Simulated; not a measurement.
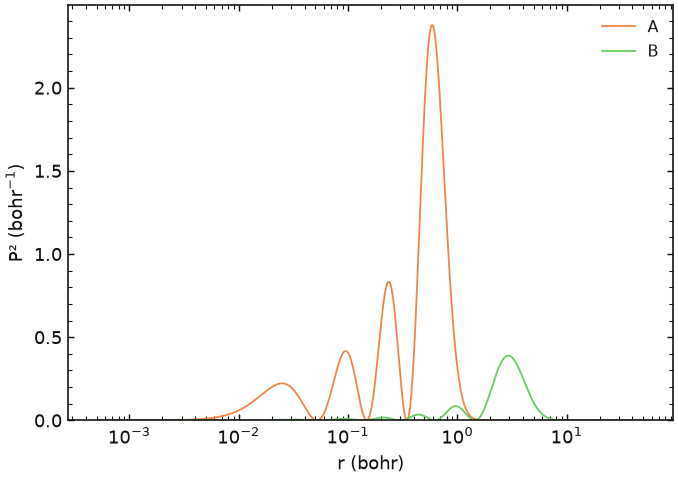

Atomic nobelium (No); electrons: [Rn] 5f14 6f1 7s1. Level of theory: scalar-relativistic Kohn-Sham, PBEsol, spin-unpolarised, spherical densities, finite nucleus. Computed with the in-house radial solver.

The plot shows the radial probability densities P² of 5p and 7s.

Which curve belongs to which orbital?

Answer. A is 5p; B is 7s. 5p: outer maximum at 0.588 bohr, ⟨r⟩ = 0.621 bohr, 3 nodes, eigenvalue −307.6 eV; 7s: outer maximum at 2.93 bohr, ⟨r⟩ = 3.41 bohr, 6 nodes, eigenvalue −8.02 eV.

The run behind this took 0.22 s of wall time on one thread (processor not recorded).
